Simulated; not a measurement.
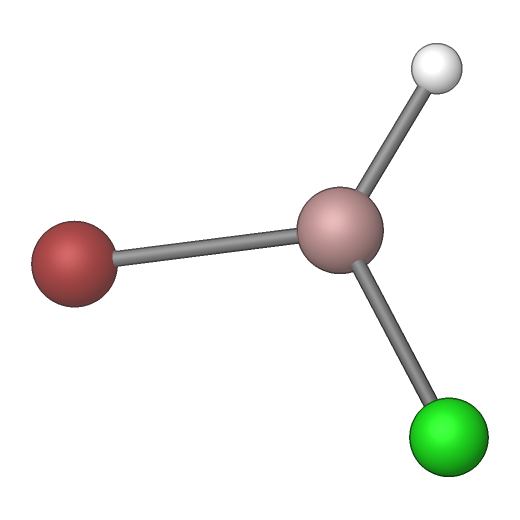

Ball-and-stick drawing of a structure. Colours: chlorine green, gallium pink, bromine red, hydrogen white.

Computed geometry: PBE0-D4/def2-TZVP optimisation. No frequency run is at hand to confirm it as a minimum.

Description:

Formula BrClGaH. Its SMILES string is `[Cl][GaH][Br]`. The point group is Cs. All atoms lie on one plane. Coordination: 1 Ga trigonal planar.

The PBE0-D4/def2-TZVP relaxation behind this (4 atoms in its input) took 11 s on 4 threads (processor not recorded). The program was a development build.
